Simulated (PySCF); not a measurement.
# C₃H₃I: NMR shieldings, spin-spin couplings, relativistic core levels

Wanted: NMR shieldings, spin-spin couplings, relativistic core levels for C₃H₃I (`C=C=CI`).

Computed with PySCF 2.14.0 and routines of our own; the level stands in each step. Atoms count from 0.

### 1 The starting structure

7 atoms, charge 0, multiplicity 1; geometry from: GFN2-xTB.

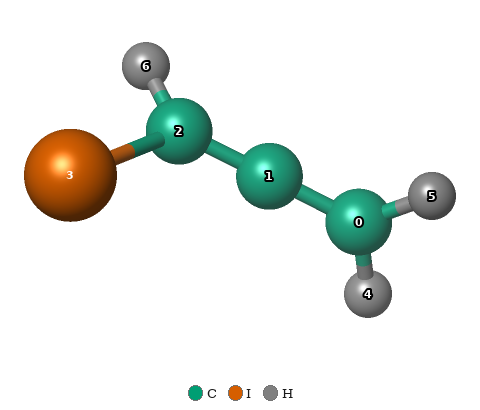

The starting geometry (carbon teal, iodine orange, hydrogen grey).

### 2 Optimising the geometry at PBE0-D3(BJ)/def2-SVP

Job settings and geometry (Å):

```
{"job": {"xc": "PBE0", "basis": "def2-SVP", "d3": "d3bj", "grid": 1, "maxiter": 30, "shake": 0.01, "kind": "geom"}, "charge": 0, "multiplicity": 1}
C     -1.356410     0.109330     0.039120
C     -0.115750    -0.134730     0.003860
C      1.137910    -0.361720    -0.034360
I      2.617120     1.217850    -0.142290
H     -1.964410     0.192080    -0.878910
H     -1.907030     0.282870     0.962290
H      1.622540    -1.334780     0.000370
```

Run with:

```sh
$ OMP_NUM_THREADS=1 python heavy_run.py task.json out
```

The driver reads the jobs from task.json and runs them one after another.

Output:

```text
step   0  E = -413.53523603  max force = 0.068319
step   1  E = -413.53746328  max force = 0.010915
step   2  E = -413.53845938  max force = 0.007541
step   3  E = -413.53981264  max force = 0.002009
step   4  E = -413.53997133  max force = 0.001147
step   5  E = -413.53998389  max force = 0.000390
optimisation converged
```

Wall time 14 s (1 thread of Intel Xeon Gold 6455B, shared host); peak memory 0.36 GiB.

The steps of the relaxation:

```tsv
step	energy from step 0 (eV)	largest force component (eV/Å)
0	0.0000	3.5131
1	-0.0606	0.5613
2	-0.0877	0.3878
3	-0.1245	0.1033
4	-0.1289	0.0590
5	-0.1292	0.0201
```

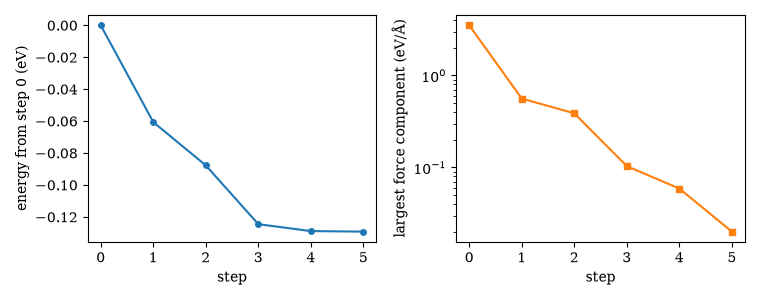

Energy and largest force along the relaxation.

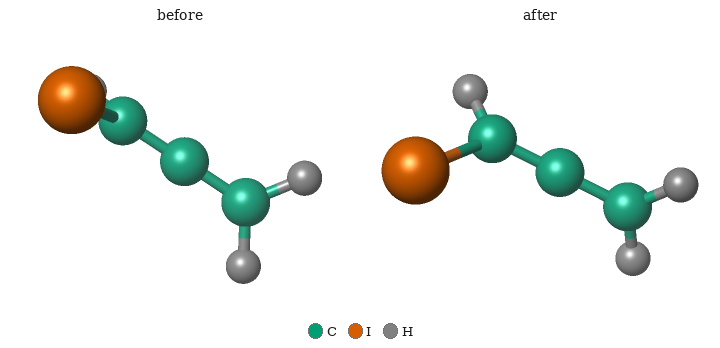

The geometry before (left) and after (right).

Distances of close pairs at the start and the end, largest changes first:

```tsv
bond	before (Å)	after (Å)	change (Å)
C2–I3	2.167	2.104	-0.063
C0–C1	1.265	1.308	+0.043
C1–C2	1.275	1.302	+0.027
C0–H4	1.104	1.095	-0.009
C0–H5	1.089	1.095	+0.006
C2–H6	1.088	1.093	+0.005
```

The final coordinates are the input of the step that follows.

```tsv
at the end point	value
point group (found at 0.08 Å tolerance)	Cs
rotational constants (GHz, main isotopes)	25.809, 1.594, 1.517
dipole moment (D)	1.36
```

### 3 NMR shieldings: PBE0/pcJ-1 I:dyall-v2z, spin–orbit

Job settings and geometry (Å):

```
{"job": {"kind": "hnmr", "xc": "PBE0", "basis": {"default": "pcJ-1", "I": "dyall-v2z"}, "rel": "so"}, "charge": 0, "multiplicity": 1}
C     -1.361651     0.118916     0.261214
C     -0.083937    -0.092095     0.075047
C      1.185906    -0.305403    -0.117853
I      2.401751     0.998983    -1.234008
H     -2.108881    -0.272864    -0.437439
H     -1.722226     0.693550     1.121016
H      1.722365    -1.170540     0.279137
```

Level: PBE0/pcJ-1 I:dyall-v2z GIAO NMR shielding, X2C with spin-orbit coupling, screened-nuclear two-electron part, Gaussian nuclei, gas phase.

Output:

```text
spin-free SCF
coarse grid: 30984 points
cycle   1  E = -7231.2810906223  dE =  9.479e-02  |g| = 3.021e-01  |ddm| = 2.569e+00
cycle   2  E = -7231.2799129573  dE =  1.178e-03  |g| = 2.418e-01  |ddm| = 5.145e-01
cycle   3  E = -7231.2903916462  dE = -1.048e-02  |g| = 1.225e-01  |ddm| = 3.056e-01
cycle   4  E = -7231.2940643365  dE = -3.673e-03  |g| = 4.147e-02  |ddm| = 1.266e-01
cycle   5  E = -7231.2944379857  dE = -3.736e-04  |g| = 6.830e-03  |ddm| = 3.903e-02
cycle   6  E = -7231.2944494365  dE = -1.145e-05  |g| = 3.688e-03  |ddm| = 1.398e-02
cycle   7  E = -7231.2944522201  dE = -2.784e-06  |g| = 5.770e-04  |ddm| = 3.274e-03
final grid: 63784 points
cycle   8  E = -7231.2951753635  dE = -3.691e-06  |g| = 3.513e-03  |ddm| = 1.562e-03
cycle   9  E = -7231.2951750039  dE =  3.596e-07  |g| = 1.530e-03  |ddm| = 1.794e-03
cycle  10  E = -7231.2951748471  dE =  1.568e-07  |g| = 1.711e-03  |ddm| = 2.244e-03
cycle  11  E = -7231.2951755641  dE = -7.170e-07  |g| = 1.619e-04  |ddm| = 1.215e-03
cycle  12  E = -7231.2951755701  dE = -6.088e-09  |g| = 1.776e-05  |ddm| = 1.915e-04
converged SCF energy = -7231.2951755701
two-component SCF
cycle   1  E = -7230.3622781977  dE = -7.230e+03  |FDS-SDF| = 1.219e+02
cycle   2  E = -7232.5294758583  dE = -2.167e+00  |FDS-SDF| = 3.993e-01
cycle   3  E = -7232.5304153586  dE = -9.395e-04  |FDS-SDF| = 1.546e-02
cycle   4  E = -7232.5304967440  dE = -8.139e-05  |FDS-SDF| = 8.183e-03
cycle   5  E = -7232.5305109076  dE = -1.416e-05  |FDS-SDF| = 2.523e-03
cycle   6  E = -7232.5305184938  dE = -7.586e-06  |FDS-SDF| = 1.023e-03
cycle   7  E = -7232.5305193648  dE = -8.710e-07  |FDS-SDF| = 3.986e-04
cycle   8  E = -7232.5305194374  dE = -7.251e-08  |FDS-SDF| = 1.344e-04
cycle   9  E = -7232.5305194454  dE = -8.016e-09  |FDS-SDF| = 4.949e-05
converged, E = -7232.5305194454

Field gradients (au) and densities at the nuclei (bohr^-3)
atom        Vxx        Vyy        Vzz        centre      nuclear mean
  0 C     -0.0773    -0.1028     0.1801        125.823        125.821
  1 C      0.1924     0.2007    -0.3930        126.148        126.146
  2 C     -0.0356    -0.2156     0.2511        125.833        125.831
  3 I     -6.1139    -6.7145    12.8285     246058.298     238252.320
  4 H     -0.1379    -0.1571     0.2950          0.461          0.461
  5 H     -0.1381    -0.1573     0.2954          0.461          0.461
  6 H     -0.1348    -0.1628     0.2976          0.459          0.459
without picture change
  3 I                           13.9219                    537970.318

Core orbital energies (eV)
atom   shell        mean    spread
  3 I  1s       -33018.859   0.000
  3 I  2s        -5126.211   0.000
  3 I  3s        -1045.207   0.000
  3 I  4s         -187.658   0.000
  3 I  5s          -19.659   0.000
  3 I  2p1/2     -4806.035   0.000
  3 I  2p3/2     -4507.846   0.038
  3 I  3p1/2      -912.696   0.000
  3 I  3p3/2      -855.996   0.109
  3 I  4p1/2      -140.845   0.000
  3 I  4p3/2      -129.754   0.274
  3 I  3d3/2      -623.270   0.110
  3 I  3d5/2      -611.506   0.142
  3 I  4d3/2       -54.062   0.336
  3 I  4d5/2       -52.297   0.451

Shielding tensors (ppm)
atom      isotropic    diamagn.    paramagn.     s11        s22        s33       span
  0 C       101.26      257.00     -155.74      12.92     120.86     169.99     157.07
  1 C       -39.62      254.70     -294.32     -71.61     -60.70      13.45      85.06
  2 C       147.21      253.79     -106.58      42.62     163.76     235.26     192.64
  3 I      4849.07     5086.44     -237.38    4175.31    4267.90    6103.99    1928.68
  4 H        26.63       29.19       -2.57      23.92      24.68      31.28       7.36
  5 H        26.64       29.21       -2.57      23.92      24.68      31.31       7.39
  6 H        25.58       29.04       -3.46      18.76      24.55      33.43      14.67
```

Run time: 69 s. Hardware: 1 thread of Intel Xeon Gold 6455B, shared host; peak memory 1.2 GiB.

From this job:

```tsv
quantity	value
energy from spin-orbit coupling	-1.2353 Eh
```

### 4 Spin-spin couplings: PBE0/pcJ-1 I:dyall-v2z, spin–orbit

Settings changed since step 3:

```diff
@@ -1,2 +1,2 @@
-{"job": {"kind": "hnmr", "xc": "PBE0", "basis": {"default": "pcJ-1", "I": "dyall-v2z"}, "rel": "so"}, "charge": 0, "multiplicity": 1}
+{"job": {"kind": "hj", "xc": "PBE0", "basis": {"default": "pcJ-1", "I": "dyall-v2z"}, "rel": "so", "atoms": [3]}, "charge": 0, "multiplicity": 1}
 C     -1.361651     0.118916     0.261214
```

Level: PBE0/pcJ-1 I:dyall-v2z indirect spin-spin coupling, X2C with spin-orbit coupling, screened-nuclear two-electron part, Gaussian nuclei, gas phase.

Output:

```text
spin-free SCF
coarse grid: 30984 points
cycle   1  E = -7231.2810906223  dE =  9.479e-02  |g| = 3.021e-01  |ddm| = 2.569e+00
cycle   2  E = -7231.2799129573  dE =  1.178e-03  |g| = 2.418e-01  |ddm| = 5.145e-01
cycle   3  E = -7231.2903916462  dE = -1.048e-02  |g| = 1.225e-01  |ddm| = 3.056e-01
cycle   4  E = -7231.2940643365  dE = -3.673e-03  |g| = 4.147e-02  |ddm| = 1.266e-01
cycle   5  E = -7231.2944379857  dE = -3.736e-04  |g| = 6.830e-03  |ddm| = 3.903e-02
cycle   6  E = -7231.2944494365  dE = -1.145e-05  |g| = 3.688e-03  |ddm| = 1.398e-02
cycle   7  E = -7231.2944522201  dE = -2.784e-06  |g| = 5.770e-04  |ddm| = 3.274e-03
final grid: 63784 points
cycle   8  E = -7231.2951753635  dE = -3.691e-06  |g| = 3.513e-03  |ddm| = 1.562e-03
cycle   9  E = -7231.2951750039  dE =  3.596e-07  |g| = 1.530e-03  |ddm| = 1.794e-03
cycle  10  E = -7231.2951748471  dE =  1.568e-07  |g| = 1.711e-03  |ddm| = 2.244e-03
cycle  11  E = -7231.2951755641  dE = -7.170e-07  |g| = 1.619e-04  |ddm| = 1.215e-03
cycle  12  E = -7231.2951755701  dE = -6.088e-09  |g| = 1.776e-05  |ddm| = 1.915e-04
converged SCF energy = -7231.2951755701
two-component SCF
cycle   1  E = -7230.3622781977  dE = -7.230e+03  |FDS-SDF| = 1.219e+02
cycle   2  E = -7232.5294758583  dE = -2.167e+00  |FDS-SDF| = 3.993e-01
cycle   3  E = -7232.5304153586  dE = -9.395e-04  |FDS-SDF| = 1.546e-02
cycle   4  E = -7232.5304967440  dE = -8.139e-05  |FDS-SDF| = 8.183e-03
cycle   5  E = -7232.5305109076  dE = -1.416e-05  |FDS-SDF| = 2.523e-03
cycle   6  E = -7232.5305184938  dE = -7.586e-06  |FDS-SDF| = 1.023e-03
cycle   7  E = -7232.5305193648  dE = -8.710e-07  |FDS-SDF| = 3.986e-04
cycle   8  E = -7232.5305194374  dE = -7.251e-08  |FDS-SDF| = 1.344e-04
cycle   9  E = -7232.5305194454  dE = -8.016e-09  |FDS-SDF| = 4.949e-05
converged, E = -7232.5305194454

Indirect spin-spin couplings
  i        j     bonds      J/Hz   K/1e19 T2/J   anisotropy/Hz
  3 127I    0  13C    3        8.28       13.61        26.8
  3 127I    1  13C    2       -5.31       -8.72       -87.0
  3 127I    2  13C    1     -187.90     -308.73        65.7
  3 127I    4   1H    4       -6.61       -2.73        27.7
  3 127I    5   1H    4       -6.58       -2.72        27.6
  3 127I    6   1H    2       42.45       17.54        51.5
```

Run time: 55 s. Hardware: 1 thread of Intel Xeon Gold 6455B, shared host; peak memory 0.84 GiB.

In short:

```tsv
quantity	value
energy from spin-orbit coupling	-1.2353 Eh
```

### 5 Relativistic core levels: PBE0/pcJ-1 I:dyall-v2z, spin–orbit

Job settings and geometry (Å):

```
{"job": {"kind": "hxps", "xc": "PBE0", "basis": {"default": "pcJ-1", "I": "dyall-v2z"}, "rel": "so", "holes": [[3, "3d"], [3, "4d"]]}, "charge": 0, "multiplicity": 1}
C     -1.361651     0.118916     0.261214
C     -0.083937    -0.092095     0.075047
C      1.185906    -0.305403    -0.117853
I      2.401751     0.998983    -1.234008
H     -2.108881    -0.272864    -0.437439
H     -1.722226     0.693550     1.121016
H      1.722365    -1.170540     0.279137
```

Method: PBE0/pcJ-1 I:dyall-v2z core ionisation, delta-SCF with one localised hole, X2C with spin-orbit coupling, screened-nuclear two-electron part, Gaussian nuclei, gas phase.

Output:

```text
spin-free SCF
coarse grid: 30984 points
cycle   1  E = -7231.2810906223  dE =  9.479e-02  |g| = 3.021e-01  |ddm| = 2.569e+00
cycle   2  E = -7231.2799129573  dE =  1.178e-03  |g| = 2.418e-01  |ddm| = 5.145e-01
cycle   3  E = -7231.2903916462  dE = -1.048e-02  |g| = 1.225e-01  |ddm| = 3.056e-01
cycle   4  E = -7231.2940643365  dE = -3.673e-03  |g| = 4.147e-02  |ddm| = 1.266e-01
cycle   5  E = -7231.2944379857  dE = -3.736e-04  |g| = 6.830e-03  |ddm| = 3.903e-02
cycle   6  E = -7231.2944494365  dE = -1.145e-05  |g| = 3.688e-03  |ddm| = 1.398e-02
cycle   7  E = -7231.2944522201  dE = -2.784e-06  |g| = 5.770e-04  |ddm| = 3.274e-03
final grid: 63784 points
cycle   8  E = -7231.2951753635  dE = -3.691e-06  |g| = 3.513e-03  |ddm| = 1.562e-03
cycle   9  E = -7231.2951750039  dE =  3.596e-07  |g| = 1.530e-03  |ddm| = 1.794e-03
cycle  10  E = -7231.2951748471  dE =  1.568e-07  |g| = 1.711e-03  |ddm| = 2.244e-03
cycle  11  E = -7231.2951755641  dE = -7.170e-07  |g| = 1.619e-04  |ddm| = 1.215e-03
cycle  12  E = -7231.2951755701  dE = -6.088e-09  |g| = 1.776e-05  |ddm| = 1.915e-04
converged SCF energy = -7231.2951755701
two-component SCF
cycle   1  E = -7230.3622781977  dE = -7.230e+03  |FDS-SDF| = 1.219e+02
cycle   2  E = -7232.5294758583  dE = -2.167e+00  |FDS-SDF| = 3.993e-01
cycle   3  E = -7232.5304153586  dE = -9.395e-04  |FDS-SDF| = 1.546e-02
cycle   4  E = -7232.5304967440  dE = -8.139e-05  |FDS-SDF| = 8.183e-03
cycle   5  E = -7232.5305109076  dE = -1.416e-05  |FDS-SDF| = 2.523e-03
cycle   6  E = -7232.5305184938  dE = -7.586e-06  |FDS-SDF| = 1.023e-03
cycle   7  E = -7232.5305193648  dE = -8.710e-07  |FDS-SDF| = 3.986e-04
cycle   8  E = -7232.5305194374  dE = -7.251e-08  |FDS-SDF| = 1.344e-04
cycle   9  E = -7232.5305194454  dE = -8.016e-09  |FDS-SDF| = 4.949e-05
converged, E = -7232.5305194454

Field gradients (au) and densities at the nuclei (bohr^-3)
atom        Vxx        Vyy        Vzz        centre      nuclear mean
  0 C     -0.0773    -0.1028     0.1801        125.823        125.821
  1 C      0.1924     0.2007    -0.3930        126.148        126.146
  2 C     -0.0356    -0.2156     0.2511        125.833        125.831
  3 I     -6.1139    -6.7145    12.8285     246058.298     238252.320
  4 H     -0.1379    -0.1571     0.2950          0.461          0.461
  5 H     -0.1381    -0.1573     0.2954          0.461          0.461
  6 H     -0.1348    -0.1628     0.2976          0.459          0.459
without picture change
  3 I                           13.9219                    537970.318

Core orbital energies (eV)
atom   shell        mean    spread
  3 I  1s       -33018.859   0.000
  3 I  2s        -5126.211   0.000
  3 I  3s        -1045.207   0.000
  3 I  4s         -187.658   0.000
  3 I  5s          -19.659   0.000
  3 I  2p1/2     -4806.035   0.000
  3 I  2p3/2     -4507.846   0.038
  3 I  3p1/2      -912.696   0.000
  3 I  3p3/2      -855.996   0.109
  3 I  4p1/2      -140.845   0.000
  3 I  4p3/2      -129.754   0.274
  3 I  3d3/2      -623.270   0.110
  3 I  3d5/2      -611.506   0.142
  3 I  4d3/2       -54.062   0.336
  3 I  4d5/2       -52.297   0.451

hole in 3d5/2 of atom 3
cycle   1  E = -7208.9008756588  dE = -7.209e+03  |FDS-SDF| = 4.793e+00
cycle   2  E = -7209.1206084142  dE = -2.197e-01  |FDS-SDF| = 3.508e+00
cycle   3  E = -7209.5892867077  dE = -4.687e-01  |FDS-SDF| = 2.602e-01
cycle   4  E = -7209.5938049059  dE = -4.518e-03  |FDS-SDF| = 2.133e-01
cycle   5  E = -7209.6056283614  dE = -1.182e-02  |FDS-SDF| = 3.850e-02
cycle   6  E = -7209.6059634750  dE = -3.351e-04  |FDS-SDF| = 7.480e-03
cycle   7  E = -7209.6059856825  dE = -2.221e-05  |FDS-SDF| = 2.970e-03
cycle   8  E = -7209.6059887282  dE = -3.046e-06  |FDS-SDF| = 1.327e-03
cycle   9  E = -7209.6059894771  dE = -7.488e-07  |FDS-SDF| = 3.776e-04
cycle  10  E = -7209.6059895645  dE = -8.745e-08  |FDS-SDF| = 8.929e-05
converged, E = -7209.6059895645
hole in 4d5/2 of atom 3
cycle   1  E = -7230.2489973949  dE = -7.230e+03  |FDS-SDF| = 1.265e+00
cycle   2  E = -7230.3175989932  dE = -6.860e-02  |FDS-SDF| = 1.292e+00
cycle   3  E = -7230.4593283272  dE = -1.417e-01  |FDS-SDF| = 1.453e-01
cycle   4  E = -7230.4613558921  dE = -2.028e-03  |FDS-SDF| = 9.426e-02
cycle   5  E = -7230.4636513765  dE = -2.295e-03  |FDS-SDF| = 1.385e-02
cycle   6  E = -7230.4636978722  dE = -4.650e-05  |FDS-SDF| = 6.051e-03
cycle   7  E = -7230.4637095613  dE = -1.169e-05  |FDS-SDF| = 1.269e-03
cycle   8  E = -7230.4637103987  dE = -8.374e-07  |FDS-SDF| = 8.683e-04
cycle   9  E = -7230.4637108078  dE = -4.091e-07  |FDS-SDF| = 2.487e-04
cycle  10  E = -7230.4637109255  dE = -1.177e-07  |FDS-SDF| = 1.369e-04
cycle  11  E = -7230.4637109894  dE = -6.397e-08  |FDS-SDF| = 7.995e-05
converged, E = -7230.4637109894

Core binding energies (eV)
atom   line    delta-SCF   -orbital   splitting
  3 I  3d5/2     623.803     611.51    11.763
  3 I  4d5/2       56.26      52.30     1.765
```

Wall time 63 s (1 thread of Intel Xeon Gold 6455B, shared host); peak memory 0.99 GiB.

From this job:

```tsv
quantity	value
energy from spin-orbit coupling	-1.2353 Eh
```

### 6 NMR shieldings: PBE0/pcJ-1 I:dyall-v2z, non-relativistic

Job settings and geometry (Å):

```
{"job": {"kind": "hnmr", "xc": "PBE0", "basis": {"default": "pcJ-1", "I": "dyall-v2z"}, "rel": "nr"}, "charge": 0, "multiplicity": 1}
C     -1.361651     0.118916     0.261214
C     -0.083937    -0.092095     0.075047
C      1.185906    -0.305403    -0.117853
I      2.401751     0.998983    -1.234008
H     -2.108881    -0.272864    -0.437439
H     -1.722226     0.693550     1.121016
H      1.722365    -1.170540     0.279137
```

With the program's defaults for keys left out, this is: PBE0/pcJ-1 I:dyall-v2z GIAO NMR shielding, non-relativistic, Gaussian nuclei, gas phase.

Output:

```text
non-relativistic SCF
coarse grid: 30984 points
cycle   1  E = -7035.8305461457  dE = -2.447e+02  |g| = 8.519e+00  |ddm| = 3.465e+00
cycle   2  E = -7035.9345114795  dE = -1.040e-01  |g| = 2.331e+00  |ddm| = 1.143e+00
cycle   3  E = -7035.9891982144  dE = -5.469e-02  |g| = 9.739e-01  |ddm| = 1.298e+00
cycle   4  E = -7036.0476606571  dE = -5.846e-02  |g| = 2.640e-01  |ddm| = 8.819e-01
cycle   5  E = -7036.0645780545  dE = -1.692e-02  |g| = 7.989e-02  |ddm| = 3.086e-01
cycle   6  E = -7036.0659256011  dE = -1.348e-03  |g| = 1.946e-02  |ddm| = 8.211e-02
cycle   7  E = -7036.0660307149  dE = -1.051e-04  |g| = 5.443e-03  |ddm| = 3.054e-02
cycle   8  E = -7036.0660374457  dE = -6.731e-06  |g| = 2.155e-03  |ddm| = 7.140e-03
final grid: 63784 points
cycle   9  E = -7036.0662104099  dE =  2.226e-06  |g| = 3.728e-03  |ddm| = 4.511e-03
cycle  10  E = -7036.0662032408  dE =  7.169e-06  |g| = 6.480e-03  |ddm| = 7.226e-03
cycle  11  E = -7036.0662138614  dE = -1.062e-05  |g| = 3.671e-04  |ddm| = 4.675e-03
cycle  12  E = -7036.0662138970  dE = -3.568e-08  |g| = 9.151e-05  |ddm| = 5.411e-04
cycle  13  E = -7036.0662138984  dE = -1.322e-09  |g| = 4.433e-05  |ddm| = 9.748e-05
converged SCF energy = -7036.0662138984
check of the scalar solution
cycle   1  E = -7036.0662138984  dE = -7.036e+03  |FDS-SDF| = 4.433e-05
cycle   2  E = -7036.0662138980  dE =  3.338e-10  |FDS-SDF| = 6.067e-05
converged, E = -7036.0662138980

Field gradients (au) and densities at the nuclei (bohr^-3)
atom        Vxx        Vyy        Vzz        centre      nuclear mean
  0 C     -0.0784    -0.1030     0.1814        125.251        125.249
  1 C      0.1878     0.2061    -0.3939        125.576        125.573
  2 C     -0.0392    -0.2147     0.2540        125.253        125.251
  3 I     -5.2048    -5.7262    10.9310     104143.615     103767.359
  4 H     -0.1380    -0.1570     0.2950          0.461          0.461
  5 H     -0.1382    -0.1572     0.2954          0.461          0.461
  6 H     -0.1342    -0.1631     0.2973          0.459          0.459

Core orbital energies (eV)
atom   shell        mean    spread
  3 I  1s       -31741.848   0.000
  3 I  2s        -4806.330   0.000
  3 I  3s         -977.784   0.000
  3 I  4s         -174.149   0.000
  3 I  5s          -18.518   0.000
  3 I  2p        -4514.089   0.057
  3 I  3p         -854.448   0.163
  3 I  4p         -130.406   0.409
  3 I  3d         -625.926   0.152
  3 I  4d          -55.515   0.487

Shielding tensors (ppm)
atom      isotropic    diamagn.    paramagn.     s11        s22        s33       span
  0 C        99.94      257.90     -157.96      10.67     121.34     167.80     157.12
  1 C       -42.07      255.53     -297.60     -69.80     -65.42       9.01      78.81
  2 C       105.40      253.98     -148.58      32.01     120.82     163.38     131.36
  3 I      3584.59     5503.72    -1919.14    2745.35    2815.03    5193.37    2448.03
  4 H        26.12       29.16       -3.04      24.05      24.46      29.86       5.81
  5 H        26.14       29.18       -3.04      24.07      24.44      29.90       5.82
  6 H        25.89       28.82       -2.94      19.27      24.75      33.63      14.36
```

Run time: 20 s. Hardware: 1 thread of Intel Xeon Gold 6455B, shared host; peak memory 0.99 GiB.

### 7 Spin-spin couplings: PBE0/pcJ-1 I:dyall-v2z, non-relativistic

Settings changed since step 6:

```diff
@@ -1,2 +1,2 @@
-{"job": {"kind": "hnmr", "xc": "PBE0", "basis": {"default": "pcJ-1", "I": "dyall-v2z"}, "rel": "nr"}, "charge": 0, "multiplicity": 1}
+{"job": {"kind": "hj", "xc": "PBE0", "basis": {"default": "pcJ-1", "I": "dyall-v2z"}, "rel": "nr", "atoms": [3]}, "charge": 0, "multiplicity": 1}
 C     -1.361651     0.118916     0.261214
```

Method: PBE0/pcJ-1 I:dyall-v2z indirect spin-spin coupling, non-relativistic, Gaussian nuclei, gas phase.

Output:

```text
non-relativistic SCF
coarse grid: 30984 points
cycle   1  E = -7035.8305461457  dE = -2.447e+02  |g| = 8.519e+00  |ddm| = 3.465e+00
cycle   2  E = -7035.9345114795  dE = -1.040e-01  |g| = 2.331e+00  |ddm| = 1.143e+00
cycle   3  E = -7035.9891982144  dE = -5.469e-02  |g| = 9.739e-01  |ddm| = 1.298e+00
cycle   4  E = -7036.0476606571  dE = -5.846e-02  |g| = 2.640e-01  |ddm| = 8.819e-01
cycle   5  E = -7036.0645780545  dE = -1.692e-02  |g| = 7.989e-02  |ddm| = 3.086e-01
cycle   6  E = -7036.0659256011  dE = -1.348e-03  |g| = 1.946e-02  |ddm| = 8.211e-02
cycle   7  E = -7036.0660307149  dE = -1.051e-04  |g| = 5.443e-03  |ddm| = 3.054e-02
cycle   8  E = -7036.0660374457  dE = -6.731e-06  |g| = 2.155e-03  |ddm| = 7.140e-03
final grid: 63784 points
cycle   9  E = -7036.0662104099  dE =  2.226e-06  |g| = 3.728e-03  |ddm| = 4.511e-03
cycle  10  E = -7036.0662032408  dE =  7.169e-06  |g| = 6.480e-03  |ddm| = 7.226e-03
cycle  11  E = -7036.0662138614  dE = -1.062e-05  |g| = 3.671e-04  |ddm| = 4.675e-03
cycle  12  E = -7036.0662138970  dE = -3.568e-08  |g| = 9.151e-05  |ddm| = 5.411e-04
cycle  13  E = -7036.0662138984  dE = -1.322e-09  |g| = 4.433e-05  |ddm| = 9.748e-05
converged SCF energy = -7036.0662138984
two-component SCF
cycle   1  E = -7036.0662138984  dE = -7.036e+03  |FDS-SDF| = 4.433e-05
cycle   2  E = -7036.0662138980  dE =  3.438e-10  |FDS-SDF| = 6.067e-05
converged, E = -7036.0662138980

Indirect spin-spin couplings
  i        j     bonds      J/Hz   K/1e19 T2/J   anisotropy/Hz
  3 127I    0  13C    3        7.82       12.85        35.2
  3 127I    1  13C    2       -0.59       -0.97       -83.7
  3 127I    2  13C    1     -161.02     -264.57       221.1
  3 127I    4   1H    4       -4.52       -1.87       -32.1
  3 127I    5   1H    4       -4.50       -1.86       -31.9
  3 127I    6   1H    2       39.31       16.24       -40.5
```

Wall time 42 s (1 thread of Intel Xeon Gold 6455B, shared host); peak memory 0.86 GiB.

[end of part 1 of 2]
